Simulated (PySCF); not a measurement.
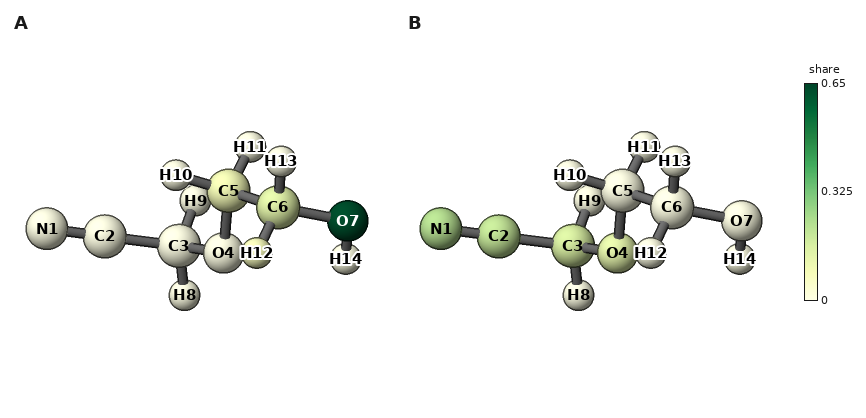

Each panel colours the atoms by their Löwdin share in one orbital (up to four of the largest shares; other atoms are shown as zero). Computed geometry: GFN2-xTB optimisation. No frequency run is at hand to confirm it as a minimum. Level of theory: ωB97X-D/def2-SVPD (PySCF 2.14.0).

> The panels show the HOMO, LUMO, in some order. Which is which?

A: HOMO, −10.18 eV; O7 0.63, C6 0.14, C5 0.09, H12 0.07
B: LUMO, 1.57 eV; N1 0.22, C2 0.20, C3 0.16, O4 0.13

Run time: the TDDFT wB97X-D/def2-SVPD run behind this (14 atoms in its input) took 62 s of wall time on one thread of Arm Neoverse N1, with a peak memory of 0.85 GiB. The host was shared with other jobs, which can slow a run.
